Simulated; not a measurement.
# Work function of Al(111) under K

RPBE in the unnamed code; the work function is that of the covered face.

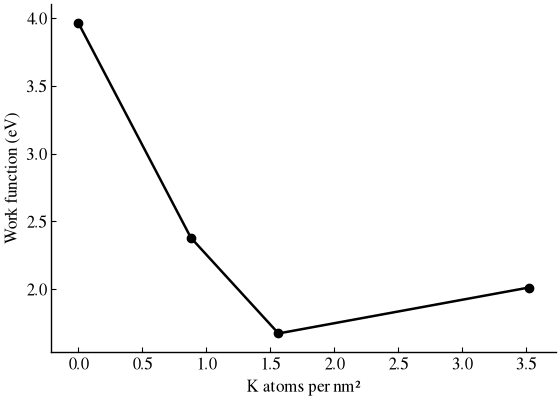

The clean face has 3.97 eV. With K the work function falls to 1.67 eV at 1.6 per nm², and then rises again to 2.01 eV. The change per atom is largest for the thinnest layers; as the atoms come closer their dipoles weaken each other. K was placed in fcc hollows in every run. Whether layers this dense form on the real surface, or with other sites, isn't tested.

Values given without a source come from calculations.

Wall times in the study that this comes from, which may hold more runs than are used here (unnamed code, RPBE, cutoff 420 eV), all on 4 threads of Arm Neoverse V1, shared host:

| run | formula | atoms | k-mesh | wall time |
| --- | --- | --- | --- | --- |
| relaxation of atoms | Al | 4 | 12×12×1 | 2.9 s |
| relaxation of atoms | KAl64 | 65 | 3×3×1 | 5.8 min |
| relaxation of atoms | KAl36 | 37 | 4×4×1 | 2.6 min |
| relaxation of atoms and DOS | KAl16 | 17 | 6×6×1 | 56 s |
